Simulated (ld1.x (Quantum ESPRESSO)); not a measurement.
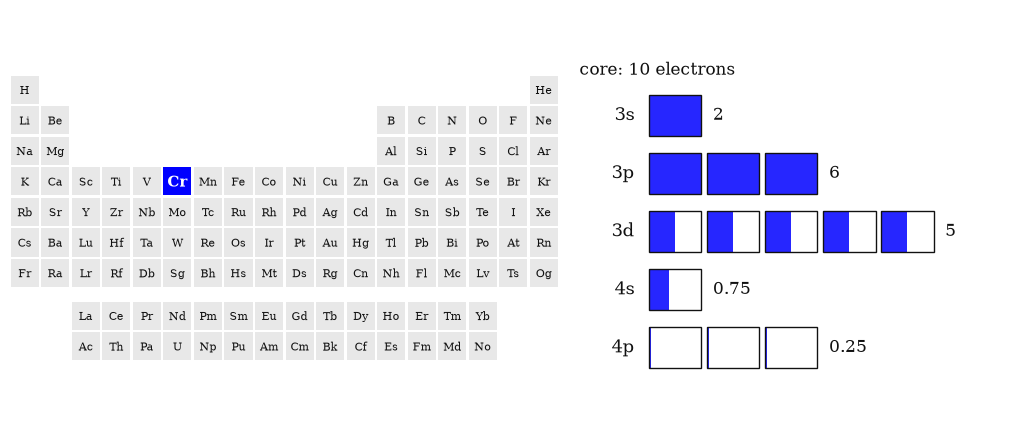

Left, the place of chromium in the periodic table; right, the valence shells of the reference configuration: a box for each of the 2l + 1 orbitals, shaded by the share of the shell that is filled, with the electron count at the right.

**Cr: pseudopotential generation (part 1 of 2)**

System: chromium (Cr, Z = 24), core [Ne], reference valence 3s2 3p6 3d5 4s0.75 4p0.25, valence charge 14.
Method: RRKJ potential, PBEsol, fully relativistic, made with ld1.x (Quantum ESPRESSO) 7.5.

### Input
```
 &input
   title='Cr', zed=24., rel=2, dft='PBESOL', iswitch=3,
   config='[Ar] 3d5 4s0.75 4p0.25', rel_dist='average',
   nld=5, rlderiv=1.70, eminld=-7.0, emaxld=5.0, deld=0.02
 /
 &inputp
   pseudotype=2, tm=.false., rho0=0.01, lloc=0,
   nlcc=.true., rcore=1.05,
   file_pseudopw='Cr.UPF', file_wfcaegen='ae.wfc', file_wfcncgen='nc.wfc', file_beta='beta', file_chi='chi'
 /
3
3P  2  1   6.00   0.00  1.35  1.35  0.0
3D  3  2   5.00   0.00  1.05  1.05  0.0
3S  1  0   2.00   0.00  1.55  1.55  0.0
 &test
   configts(1)='3s2 3p6 3d5 4s0.75 4p0.25'
 /
```

### Input of the test run
```
 &input
   title='Cr', zed=24., rel=2, dft='PBESOL', iswitch=2,
   config='[Ar] 3d5 4s0.75 4p0.25', rel_dist='average'
 /
 &test
   file_pseudo='Cr.UPF', nconf=8,
   configts(1)='3s2 3p6 3d5 4s0.75 4p0.25',
   configts(2)='3s2 3p6 3d5 4s1 4p0',
   configts(3)='3s2 3p6 3d5 4s0 4p0',
   configts(4)='3s2 3p6 3d4 4s0 4p0',
   configts(5)='3s2 3p6 3d4 4s2 4p0',
   configts(6)='3s2 3p6 3d5 4s0 4p1',
   configts(7)='3s2 3p6 3d5 4s0.5 4p0',
   configts(8)='3s2 3p6 3d4 4s1 4p1'
 /
```

Run as:
```bash
ld1.x < Cr.in > Cr.out
```

### Output
```
     Program LD1 v.7.5
     --------------------------- All-electron run ----------------------------

     Cr
     dirac relativistic calculation

     atomic number is 24.00
     dft =PBESOL   lsd =0 sic =0 latt =0  beta=0.20 tr2=1.0E-14
     Exchange-correlation= PBESOL
                           (   1   4  10   8   0   0   0)
     mesh =1183 r(mesh) =  99.18097 a.u. xmin = -7.00 dx = 0.01250
     1 Ry =  13.60569312 eV, c = 137.03599908

     n l j   nl                  e(Ry)          e(Ha)          e(eV)
     Spin orbit split results
     1 0 0.5 1S 1( 2.00)      -431.7019      -215.8509     -5873.6031
     2 0 0.5 2S 1( 2.00)       -48.9874       -24.4937      -666.5078
     2 1 0.5 2P 1( 2.00)       -41.6176       -20.8088      -566.2361
     2 1 1.5 2P 1( 4.00)       -40.9830       -20.4915      -557.6019
     3 0 0.5 3S 1( 2.00)        -5.4482        -2.7241       -74.1267
     3 1 0.5 3P 1( 2.00)        -3.4091        -1.7046       -46.3834
     3 1 1.5 3P 1( 4.00)        -3.3343        -1.6671       -45.3654
     3 2 1.5 3D 1( 2.00)        -0.2453        -0.1227        -3.3379
     3 2 2.5 3D 1( 3.00)        -0.2396        -0.1198        -3.2601
     4 0 0.5 4S 1( 0.75)        -0.3142        -0.1571        -4.2744
     4 1 0.5 4P 1( 0.08)        -0.0875        -0.0437        -1.1902
     4 1 1.5 4P 1( 0.17)        -0.0855        -0.0428        -1.1634
     Averaged results
     1 0     1S 1( 2.00)      -431.7019      -215.8509     -5873.6031
     2 0     2S 1( 2.00)       -48.9874       -24.4937      -666.5078
     2 1     2P 1( 6.00)       -41.1945       -20.5973      -560.4799
     3 0     3S 1( 2.00)        -5.4482        -2.7241       -74.1267
     3 1     3P 1( 6.00)        -3.3592        -1.6796       -45.7048
     3 2     3D 1( 5.00)        -0.2419        -0.1209        -3.2912
     4 0     4S 1( 0.75)        -0.3142        -0.1571        -4.2744
     4 1     4P 1( 0.25)        -0.0862        -0.0431        -1.1723

     final scf error:  9.7E-15 reached in  38 iterations

     Etot =   -2098.881221 Ry,   -1049.440611 Ha,  -28556.733799 eV

     Ekin =    2123.250895 Ry,    1061.625447 Ha,   28888.300096 eV
     Encl =   -5014.233527 Ry,   -2507.116763 Ha,  -68222.122614 eV
     Eh   =     887.157321 Ry,     443.578660 Ha,   12070.390258 eV
     Exc  =     -95.055910 Ry,     -47.527955 Ha,   -1293.301539 eV

     normalization and overlap integrals

     s(1S/1S) =  1.000000  <r> =   0.0636  <r2> =    0.0054  r(max) =   0.0417
     s(2S/2S) =  1.000000  <r> =   0.2932  <r2> =    0.1017  r(max) =   0.2428
     s(2P/2P) =  1.000000  <r> =   0.2581  <r2> =    0.0821  r(max) =   0.1963
     s(2P/2P) =  1.000000  <r> =   0.2609  <r2> =    0.0838  r(max) =   0.1988
     s(3S/3S) =  1.000000  <r> =   0.9028  <r2> =    0.9424  r(max) =   0.7764
     s(3P/3P) =  1.000000  <r> =   0.9607  <r2> =    1.0920  r(max) =   0.7961
     s(3P/3P) =  1.000000  <r> =   0.9700  <r2> =    1.1131  r(max) =   0.7961
     s(3D/3D) =  1.000000  <r> =   1.4957  <r2> =    3.2088  r(max) =   0.8369
     s(3D/3D) =  1.000000  <r> =   1.5069  <r2> =    3.2626  r(max) =   0.8369
     s(4S/4S) =  1.000000  <r> =   3.3963  <r2> =   13.4519  r(max) =   2.7441
     s(4P/4P) =  1.000000  <r> =   5.1128  <r2> =   31.6062  r(max) =   3.8457
     s(4P/4P) =  1.000000  <r> =   5.1673  <r2> =   32.2831  r(max) =   3.8940

     ------------------------ End of All-electron run ------------------------

     --------------------- Generating NC pseudopotential ---------------------

      Generating local pot.: lloc=0, matching radius rcloc =   1.5500

      Computing core charge for nlcc:

       r > 1.06 : true rho core
       r < 1.06 : rho core = a sin(br)/r    a=   0.05  b=   2.79

      Integrated core pseudo-charge :   1.00

     Fully relativistic calculation: |psi|^2

     Wfc 3P LC norm =  0.99975717 SC norm =  0.00024227 missing  0.00000056

     Wfc 3P LC norm =  0.99976085 SC norm =  0.00023636 missing  0.00000279

     Wfc 3D LC norm =  0.99987399 SC norm =  0.00012570 missing  0.00000031

     Wfc 3D LC norm =  0.99987511 SC norm =  0.00011479 missing  0.00001010

      Wfc   3P  rcut= 1.346  Estimated cut-off energy=       99.83 Ry
      This function has    0 nodes for 0 < r <    1.346

      Wfc   3P  rcut= 1.346  Estimated cut-off energy=       99.76 Ry
      This function has    0 nodes for 0 < r <    1.346

      Wfc   3D  rcut= 1.048  Estimated cut-off energy=      210.21 Ry
      This function has    0 nodes for 0 < r <    1.048

      Wfc   3D  rcut= 1.048  Estimated cut-off energy=      210.19 Ry
      This function has    0 nodes for 0 < r <    1.048

     ------------------- End of pseudopotential generation -------------------

     --------------------------- All-electron run ----------------------------

     Cr
     dirac relativistic calculation

     atomic number is 24.00
     dft =PBESOL   lsd =0 sic =0 latt =0  beta=0.20 tr2=1.0E-14
     Exchange-correlation= PBESOL
                           (   1   4  10   8   0   0   0)
     mesh =1183 r(mesh) =  99.18097 a.u. xmin = -7.00 dx = 0.01250
     1 Ry =  13.60569312 eV, c = 137.03599908

     n l j   nl                  e(Ry)          e(Ha)          e(eV)
     Spin orbit split results
     1 0 0.5 1S 1( 2.00)      -431.7019      -215.8509     -5873.6031
     2 0 0.5 2S 1( 2.00)       -48.9874       -24.4937      -666.5078
     2 1 0.5 2P 1( 2.00)       -41.6176       -20.8088      -566.2361
     2 1 1.5 2P 1( 4.00)       -40.9830       -20.4915      -557.6019
     3 0 0.5 3S 1( 2.00)        -5.4482        -2.7241       -74.1267
     3 1 0.5 3P 1( 2.00)        -3.4091        -1.7046       -46.3834
     3 1 1.5 3P 1( 4.00)        -3.3343        -1.6671       -45.3654
     3 2 1.5 3D 1( 2.00)        -0.2453        -0.1227        -3.3379
     3 2 2.5 3D 1( 3.00)        -0.2396        -0.1198        -3.2601
     4 0 0.5 4S 1( 0.75)        -0.3142        -0.1571        -4.2744
     4 1 0.5 4P 1( 0.08)        -0.0875        -0.0437        -1.1902
     4 1 1.5 4P 1( 0.17)        -0.0855        -0.0428        -1.1634
     Averaged results
     1 0     1S 1( 2.00)      -431.7019      -215.8509     -5873.6031
     2 0     2S 1( 2.00)       -48.9874       -24.4937      -666.5078
     2 1     2P 1( 6.00)       -41.1945       -20.5973      -560.4799
     3 0     3S 1( 2.00)        -5.4482        -2.7241       -74.1267
     3 1     3P 1( 6.00)        -3.3592        -1.6796       -45.7048
     3 2     3D 1( 5.00)        -0.2419        -0.1209        -3.2912
     4 0     4S 1( 0.75)        -0.3142        -0.1571        -4.2744
     4 1     4P 1( 0.25)        -0.0862        -0.0431        -1.1723

     final scf error:  9.7E-15 reached in  38 iterations

     Etot =   -2098.881221 Ry,   -1049.440611 Ha,  -28556.733799 eV

     Ekin =    2123.250895 Ry,    1061.625447 Ha,   28888.300096 eV
     Encl =   -5014.233527 Ry,   -2507.116763 Ha,  -68222.122614 eV
     Eh   =     887.157321 Ry,     443.578660 Ha,   12070.390258 eV
     Exc  =     -95.055910 Ry,     -47.527955 Ha,   -1293.301539 eV

     normalization and overlap integrals

     s(1S/1S) =  1.000000  <r> =   0.0636  <r2> =    0.0054  r(max) =   0.0417
     s(2S/2S) =  1.000000  <r> =   0.2932  <r2> =    0.1017  r(max) =   0.2428
     s(2P/2P) =  1.000000  <r> =   0.2581  <r2> =    0.0821  r(max) =   0.1963
     s(2P/2P) =  1.000000  <r> =   0.2609  <r2> =    0.0838  r(max) =   0.1988
     s(3S/3S) =  1.000000  <r> =   0.9028  <r2> =    0.9424  r(max) =   0.7764
     s(3P/3P) =  1.000000  <r> =   0.9607  <r2> =    1.0920  r(max) =   0.7961
     s(3P/3P) =  1.000000  <r> =   0.9700  <r2> =    1.1131  r(max) =   0.7961
     s(3D/3D) =  1.000000  <r> =   1.4957  <r2> =    3.2088  r(max) =   0.8369
     s(3D/3D) =  1.000000  <r> =   1.5069  <r2> =    3.2626  r(max) =   0.8369
     s(4S/4S) =  1.000000  <r> =   3.3963  <r2> =   13.4519  r(max) =   2.7441
     s(4P/4P) =  1.000000  <r> =   5.1128  <r2> =   31.6062  r(max) =   3.8457
     s(4P/4P) =  1.000000  <r> =   5.1673  <r2> =   32.2831  r(max) =   3.8940

     ------------------------ End of All-electron run ------------------------

     Computing logarithmic derivative in   1.69590
     Computing logarithmic derivative in   1.69590
     Computing the partial wave expansion
       no projector for channel:   0
     R is outside the sphere for l=    1 j= 0.50
     R is outside the sphere for l=    1 j= 1.50
     R is outside the sphere for l=    2 j= 1.50
     R is outside the sphere for l=    2 j= 2.50

     ---------------------- Testing the pseudopotential ----------------------

     Cr
     dirac relativistic calculation

     atomic number is 24.00   valence charge is 14.00
     dft =PBESOL   lsd =0 sic =0 latt =0  beta=0.20 tr2=1.0E-14
     mesh =1183 r(mesh) =  99.18097 xmin = -7.00 dx = 0.01250

     n l  j  nl             e AE (Ry)       e PS (Ry)    De AE-PS (Ry)
     1 0 0.5 3S   1( 2.00)       -5.44821       -5.44821       -0.00000
     2 1 0.5 3P   1( 2.00)       -3.40912       -3.40912       -0.00000
     2 1 1.5 3P   1( 4.00)       -3.33430       -3.33430        0.00000
     3 2 1.5 3D   1( 2.00)       -0.24533       -0.24532       -0.00001
     3 2 2.5 3D   1( 3.00)       -0.23961       -0.23962        0.00001
     2 0 0.5 4S   1( 0.75)       -0.31416       -0.37457        0.06040  !
     3 1 0.5 4P   1( 0.08)       -0.08748       -0.09411        0.00664  !
     3 1 1.5 4P   1( 0.17)       -0.08551       -0.09185        0.00634  !

     eps = 8.3E-15  iter = 26

     Etot =   -2098.881221 Ry,   -1049.440611 Ha,  -28556.733799 eV
     Etotps =  -174.588294 Ry,     -87.294147 Ha,   -2375.394754 eV

     Ekin =      85.477443 Ry,      42.738721 Ha,    1162.979853 eV
     Encl =    -358.435472 Ry,    -179.217736 Ha,   -4876.763041 eV
     Ehrt =     147.719334 Ry,      73.859667 Ha,    2009.823930 eV
     Ecxc =     -19.945044 Ry,      -9.972522 Ha,    -271.366150 eV
     (Ecc =      -0.218039 Ry,      -0.109020 Ha,      -2.966578 eV)
     Epseu=     -29.404555 Ry,     -14.702277 Ha,    -400.069346 eV

     ---------------------- End of pseudopotential test ----------------------
```

### Output of the test run (extracts)
```
     ---------------------- Testing the pseudopotential ----------------------

     Cr
     dirac relativistic calculation

     atomic number is 24.00   valence charge is 14.00
     dft =PBESOL   lsd =0 sic =0 latt =0  beta=0.20 tr2=1.0E-14
     mesh =1183 r(mesh) =  99.18097 xmin = -7.00 dx = 0.01250

     n l  j  nl             e AE (Ry)       e PS (Ry)    De AE-PS (Ry)
     1 0 0.5 3S   1( 2.00)       -5.44821       -5.44821       -0.00000
     2 1 0.5 3P   1( 2.00)       -3.40912       -3.40912       -0.00000
     2 1 1.5 3P   1( 4.00)       -3.33430       -3.33430        0.00000
     3 2 1.5 3D   1( 2.00)       -0.24533       -0.24532       -0.00001
     3 2 2.5 3D   1( 3.00)       -0.23961       -0.23962        0.00001
     2 0 0.5 4S   1( 0.75)       -0.31416       -0.37457        0.06040  !
     3 1 0.5 4P   1( 0.08)       -0.08748       -0.09411        0.00664  !
     3 1 1.5 4P   1( 0.17)       -0.08551       -0.09185        0.00634  !

     eps = 4.4E-15  iter = 27

     Etot =   -2098.881221 Ry,   -1049.440611 Ha,  -28556.733799 eV
     Etotps =  -174.588294 Ry,     -87.294147 Ha,   -2375.394748 eV

     Ekin =      85.477443 Ry,      42.738722 Ha,    1162.979860 eV
     Encl =    -358.435472 Ry,    -179.217736 Ha,   -4876.763040 eV
     Ehrt =     147.719334 Ry,      73.859667 Ha,    2009.823928 eV
     Ecxc =     -19.945044 Ry,      -9.972522 Ha,    -271.366149 eV
     (Ecc =      -0.218039 Ry,      -0.109020 Ha,      -2.966578 eV)
     Epseu=     -29.404555 Ry,     -14.702277 Ha,    -400.069348 eV

     ---------------------- End of pseudopotential test ----------------------

     ---------------------- Testing the pseudopotential ----------------------

     Cr
     dirac relativistic calculation

     atomic number is 24.00   valence charge is 14.00
     dft =PBESOL   lsd =0 sic =0 latt =0  beta=0.20 tr2=1.0E-14
     mesh =1183 r(mesh) =  99.18097 xmin = -7.00 dx = 0.01250

     n l  j  nl             e AE (Ry)       e PS (Ry)    De AE-PS (Ry)
     1 0 0.5 3S   1( 2.00)       -5.42097       -5.41570       -0.00527  !
     2 1 0.5 3P   1( 2.00)       -3.38157       -3.37643       -0.00515  !
     2 1 1.5 3P   1( 4.00)       -3.30670       -3.30159       -0.00512  !
     3 2 1.5 3D   1( 2.00)       -0.21871       -0.21425       -0.00446
     3 2 2.5 3D   1( 3.00)       -0.21302       -0.20859       -0.00443
     2 0 0.5 4S   1( 1.00)       -0.29511       -0.35154        0.05643  !
     3 1 0.5 4P   1( 0.00)       -0.07141       -0.07777        0.00636  !
     3 1 1.5 4P   1( 0.00)       -0.06951       -0.07567        0.00616  !

     eps = 7.1E-15  iter = 30

     Etot =   -2098.937804 Ry,   -1049.468902 Ha,  -28557.503650 eV
     Etotps =  -174.657948 Ry,     -87.328974 Ha,   -2376.342440 eV
     dEtot_ae =      -0.056583 Ry
     dEtot_ps =      -0.069654 Ry,   Delta E=       0.013071 Ry

     Ekin =      85.247346 Ry,      42.623673 Ha,    1159.849232 eV
     Encl =    -358.852488 Ry,    -179.426244 Ha,   -4882.436832 eV
     Ehrt =     148.164408 Ry,      74.082204 Ha,    2015.879468 eV
     Ecxc =     -19.968125 Ry,      -9.984063 Ha,    -271.680184 eV
     (Ecc =      -0.218039 Ry,      -0.109020 Ha,      -2.966578 eV)
     Epseu=     -29.249089 Ry,     -14.624544 Ha,    -397.954123 eV

     ---------------------- End of pseudopotential test ----------------------

     ---------------------- Testing the pseudopotential ----------------------

     Cr
     dirac relativistic calculation

     atomic number is 24.00   valence charge is 14.00
     dft =PBESOL   lsd =0 sic =0 latt =0  beta=0.20 tr2=1.0E-14
     mesh =1183 r(mesh) =  99.18097 xmin = -7.00 dx = 0.01250

     n l  j  nl             e AE (Ry)       e PS (Ry)    De AE-PS (Ry)
     1 0 0.5 3S   1( 2.00)       -5.93157       -5.98380        0.05223  !
     2 1 0.5 3P   1( 2.00)       -3.89499       -3.94643        0.05144  !
     2 1 1.5 3P   1( 4.00)       -3.82054       -3.87182        0.05128  !
     3 2 1.5 3D   1( 2.00)       -0.72705       -0.77496        0.04791  !
     3 2 2.5 3D   1( 3.00)       -0.72114       -0.76901        0.04787  !
     2 0 0.5 4S   1( 0.00)       -0.72329       -0.84471        0.12143  !
     3 1 0.5 4P   1( 0.00)       -0.43338       -0.49103        0.05764  !
     3 1 1.5 4P   1( 0.00)       -0.42955       -0.48675        0.05720  !

     eps = 4.4E-15  iter =138

     Etot =   -2098.432669 Ry,   -1049.216334 Ha,  -28550.630929 eV
     Etotps =  -174.065954 Ry,     -87.032977 Ha,   -2368.287948 eV
     dEtot_ae =       0.448553 Ry
     dEtot_ps =       0.522340 Ry,   Delta E=      -0.073788 Ry

     Ekin =      86.343045 Ry,      43.171522 Ha,    1174.756973 eV
     Encl =    -351.168364 Ry,    -175.584182 Ha,   -4777.888996 eV
     Ehrt =     140.507918 Ry,      70.253959 Ha,    1911.707608 eV
     Ecxc =     -19.646602 Ry,      -9.823301 Ha,    -267.305635 eV
     (Ecc =      -0.218039 Ry,      -0.109020 Ha,      -2.966578 eV)
     Epseu=     -30.101950 Ry,     -15.050975 Ha,    -409.557897 eV

     ---------------------- End of pseudopotential test ----------------------

     ---------------------- Testing the pseudopotential ----------------------

     Cr
     dirac relativistic calculation

     atomic number is 24.00   valence charge is 14.00
     dft =PBESOL   lsd =0 sic =0 latt =0  beta=0.20 tr2=1.0E-14
     mesh =1183 r(mesh) =  99.18097 xmin = -7.00 dx = 0.01250

     n l  j  nl             e AE (Ry)       e PS (Ry)    De AE-PS (Ry)
     1 0 0.5 3S   1( 2.00)       -6.97241       -7.03054        0.05812  !
     2 1 0.5 3P   1( 2.00)       -4.92390       -4.98051        0.05661  !
     2 1 1.5 3P   1( 4.00)       -4.84789       -4.90441        0.05653  !
     3 2 1.5 3D   1( 1.60)       -1.68092       -1.73609        0.05517  !
     3 2 2.5 3D   1( 2.40)       -1.67393       -1.72911        0.05518  !
     2 0 0.5 4S   1( 0.00)       -1.35395       -1.53772        0.18377  !
     3 1 0.5 4P   1( 0.00)       -0.97688       -1.07153        0.09465  !
     3 1 1.5 4P   1( 0.00)       -0.97004       -1.06427        0.09423  !

     eps = 4.0E-15  iter = 74

     Etot =   -2097.255639 Ry,   -1048.627819 Ha,  -28534.616624 eV
     Etotps =  -172.836027 Ry,     -86.418014 Ha,   -2351.553945 eV
     dEtot_ae =       1.625582 Ry
     dEtot_ps =       1.752267 Ry,   Delta E=      -0.126684 Ry

     Ekin =      83.689936 Ry,      41.844968 Ha,    1138.659582 eV
     Encl =    -335.920082 Ry,    -167.960041 Ha,   -4570.425546 eV
     Ehrt =     127.670580 Ry,      63.835290 Ha,    1737.046738 eV
     Ecxc =     -18.777730 Ry,      -9.388865 Ha,    -255.484036 eV
     (Ecc =      -0.218039 Ry,      -0.109020 Ha,      -2.966578 eV)
     Epseu=     -29.498731 Ry,     -14.749366 Ha,    -401.350683 eV

     ---------------------- End of pseudopotential test ----------------------

     ---------------------- Testing the pseudopotential ----------------------

     Cr
     dirac relativistic calculation

     atomic number is 24.00   valence charge is 14.00
     dft =PBESOL   lsd =0 sic =0 latt =0  beta=0.20 tr2=1.0E-14
     mesh =1183 r(mesh) =  99.18097 xmin = -7.00 dx = 0.01250

     n l  j  nl             e AE (Ry)       e PS (Ry)    De AE-PS (Ry)
     1 0 0.5 3S   1( 2.00)       -5.71308       -5.65077       -0.06232  !
     2 1 0.5 3P   1( 2.00)       -3.66388       -3.60328       -0.06061  !
     2 1 1.5 3P   1( 4.00)       -3.58768       -3.52742       -0.06026  !
     3 2 1.5 3D   1( 1.60)       -0.44618       -0.39313       -0.05305  !
     3 2 2.5 3D   1( 2.40)       -0.43960       -0.38672       -0.05288  !
     2 0 0.5 4S   1( 2.00)       -0.36218       -0.40996        0.04779  !
     3 1 0.5 4P   1( 0.00)       -0.10397       -0.09792       -0.00605  !
     3 1 1.5 4P   1( 0.00)       -0.10128       -0.09516       -0.00611  !

     eps = 6.6E-15  iter = 35

     Etot =   -2098.944679 Ry,   -1049.472339 Ha,  -28557.597183 eV
     Etotps =  -174.743200 Ry,     -87.371600 Ha,   -2377.502356 eV
     dEtot_ae =      -0.063458 Ry
     dEtot_ps =      -0.154906 Ry,   Delta E=       0.091449 Ry

     Ekin =      82.441053 Ry,      41.220526 Ha,    1121.667665 eV
     Encl =    -354.934147 Ry,    -177.467074 Ha,   -4829.125085 eV
     Ehrt =     145.343618 Ry,      72.671809 Ha,    1977.500670 eV
     Ecxc =     -19.659457 Ry,      -9.829729 Ha,    -267.480543 eV
     (Ecc =      -0.218039 Ry,      -0.109020 Ha,      -2.966578 eV)
     Epseu=     -27.934267 Ry,     -13.967133 Ha,    -380.065064 eV

     ---------------------- End of pseudopotential test ----------------------
```

(Continued in part 2.) Outcome of the run: generated; the pseudo-atom misses its reference levels by up to 0.82 eV (4s, which has no pseudo-wave of its own).

Cost: the calculation behind this took 2.7 s (wall time) on one thread (processor not recorded).
